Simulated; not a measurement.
**Single-point calculation of C₂H₈O₂Ti**

- system: C₂H₈O₂Ti, multiplicity 4
- method: UHF/aug-cc-pVDZ

The geometry comes from this level: PBE0-D4/def2-TZVP.

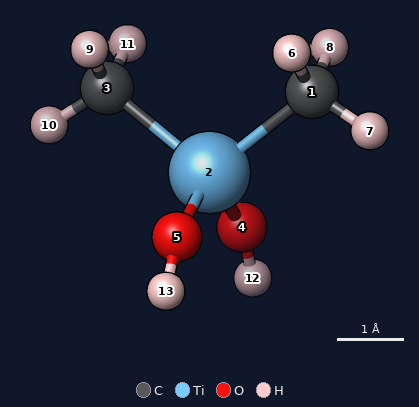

Fig. 1: The structure as given in the input (ball-and-stick view, seen at a tilt; atoms are numbered from 1 in the order of the input). Sticks mark near contacts. Bond lengths as drawn: C–H 1.09 Å, C–Ti 2.07 Å, H–O 0.95 Å and O–Ti 1.78 Å.

The input:
```yaml
crystal:
  periodic: [false, false, false]
  atoms:
    - {symbol: C, position_ang: [-1.717966, 0.571491, 0.153102]}
    - {symbol: Ti, position_ang: [0.179255, 0.000548, -0.440990]}
    - {symbol: C, position_ang: [1.139357, -0.586700, 1.294437]}
    - {symbol: O, position_ang: [0.020718, -1.426163, -1.491134]}
    - {symbol: O, position_ang: [1.014152, 1.438976, -1.071440]}
    - {symbol: H, position_ang: [-1.644111, 1.394924, 0.870614]}
    - {symbol: H, position_ang: [-2.310483, 0.903601, -0.704986]}
    - {symbol: H, position_ang: [-2.224505, -0.276789, 0.624426]}
    - {symbol: H, position_ang: [1.174238, 0.253387, 1.995399]}
    - {symbol: H, position_ang: [2.162652, -0.911251, 1.081784]}
    - {symbol: H, position_ang: [0.593250, -1.418378, 1.750946]}
    - {symbol: H, position_ang: [0.152380, -1.906885, -2.304192]}
    - {symbol: H, position_ang: [1.481465, 1.928641, -1.743268]}
basis:
  gaussian: {orbitals: aug-cc-pVDZ}
magnetization: {spin_polarized: true, initial_magnetization: 3}
hamiltonian: {xc: {name: HF}}
output: {forces: true}
```

Run on 4 threads of Intel Xeon @ 2.50GHz, 15 GiB of memory available, shared host.

Run as:
```bash
dft run in.yaml --threads 4 --pin off --events-out ev --progress --plain --max-ram 11315MiB
```

Log:
```
Error: a molecule whose nuclei and cores have a total charge of 58 cannot have a net charge of 0 together with 3 unpaired electrons
```

Outcome:

```json
{"quantity": "outcome", "value": "refused by the program"}
```

The input was spoiled on purpose: the charge and multiplicity don't fit the number of electrons. The program refused the input: “a molecule whose nuclei and cores have a total charge of 58 cannot have a net charge of 0 together with 3 unpaired electrons”

Run time: the run behind this (13 atoms in its input) lasted 0.05 s of wall time on 4 threads of Intel Xeon Platinum 8259CL. The machine was shared with other jobs. The program was a development build.
